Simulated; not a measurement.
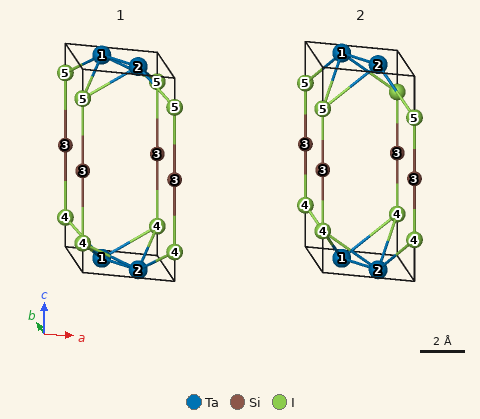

Two geometries of a crystal of Ta2SiI2 (a generated structure, set up in P6/mmm) (coarse preliminary run), drawn at one scale. One is the start of a relaxation, the other its converged end. Style: ball-and-stick. Shown: the cell of the calculation, slightly off an axis.

Level of theory: DFT PBE, scalar-relativistic, plane waves, PAW. Settings: plane-wave cutoff 420 eV; k-point mesh 6 × 6 × 2; occupations gaussian; smearing width 0.1 eV; no spin polarisation; cell and atoms relaxed; force threshold 0.04 eV/Å; at most 70 steps.

**Which one is relaxed?**

Structure 2 is the relaxed one. Over 5 accepted moves (6 points after the start) the energy falls by 505 meV per atom. The largest force component goes from 6.3 to 0.001 eV/Å. Pressure: 10.06 GPa at the start and −0.06 GPa at the end. At 1 point the geometry stayed and the basis and grid were re-selected for the new cell (energy shift of less than 0.05 meV per atom at most each time). The largest moves relative to the cell, 0.57 Å, are those of I4 and I5. I5 goes along −c. Ta and Si stay in place. The volume changes by +0.7 %, with a = b 4.460 → 4.455 Å (−0.1 %), c 9.633 → 9.727 Å (+1.0 %). Among the contacts that change: I4–I5 2.779 → 3.937 Å, Si3–I4 3.427 → 2.895 Å, Ta1–I4 2.926 → 3.239 Å. Near contacts open: I4–I5 (2.78 → 3.94 Å). Among the angles between lasting bonds that change: Ta1–I4–Ta2 123.3° → 105.1°, Ta1–I4–Ta1 99.3° → 86.9°. The space group stays P6/mmm (No. 191).

Timing: the PBE cell relaxation behind this (5 atoms in its input) took 41 s of wall time on one thread of Arm Neoverse V2, with a peak memory of 0.45 GiB. The command was `dft run input.yaml --threads 1 --pin off --max-ram 2560MiB --backend cpu --events-out ev --progress --plain --runs-dir out`. The host was shared with other jobs. The program was a development build.
